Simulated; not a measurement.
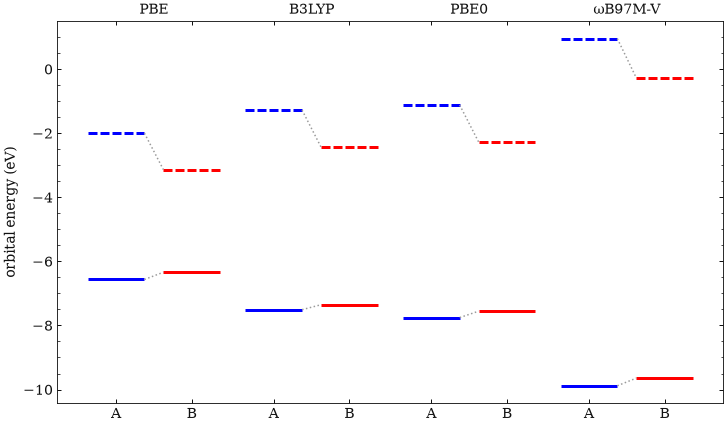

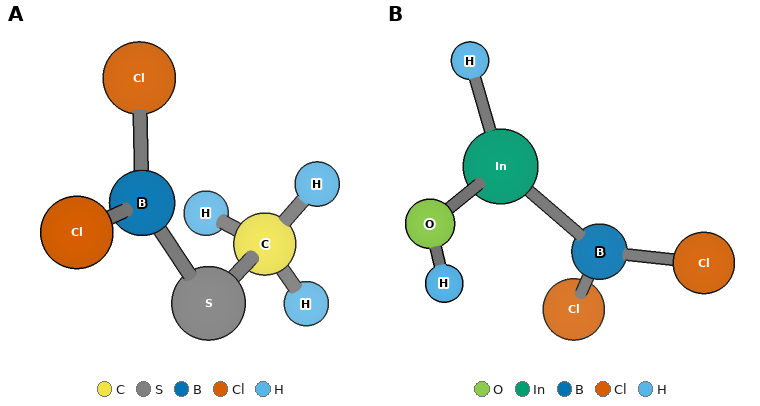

One change: A, CH₃BCl₂S (SMILES CSB(Cl)Cl), becomes B, InBH₂OCl₂ (SMILES [OH][InH][B](Cl)Cl). CH₃S (bound through S) on B is replaced by InH₂O (bound through In). HOMO (solid) and LUMO (dashed) computed in def2-TZVPP at PBE0-D4/def2-TZVP geometries, both minima by their frequencies, gas phase. Empty levels above zero depend strongly on the basis.

Q: What does the change do to HOMO and LUMO?

A: PBE: the HOMO rises by 0.23 eV, the LUMO falls by 1.13 eV, and the separation goes from 4.57 to 3.21 eV. B3LYP: the HOMO rises by 0.15 eV, the LUMO falls by 1.15 eV, and the separation goes from 6.23 to 4.92 eV. PBE0: the HOMO rises by 0.20 eV, the LUMO falls by 1.15 eV, and the separation goes from 6.63 to 5.28 eV. ωB97M-V: the HOMO rises by 0.24 eV, the LUMO falls by 1.22 eV, and the separation goes from 10.83 to 9.37 eV.

Q: Do the functionals agree on the effect?

A: They agree on the direction for both levels; the HOMO shift lies between 0.15 and 0.24 eV and the LUMO shift between −1.22 and −1.13 eV, while the separations themselves differ by up to 6.3 eV between functionals.

Note: core potentials past krypton; spin-orbit coupling is left out, and with In it can shift these values; one conformer of each flexible molecule.
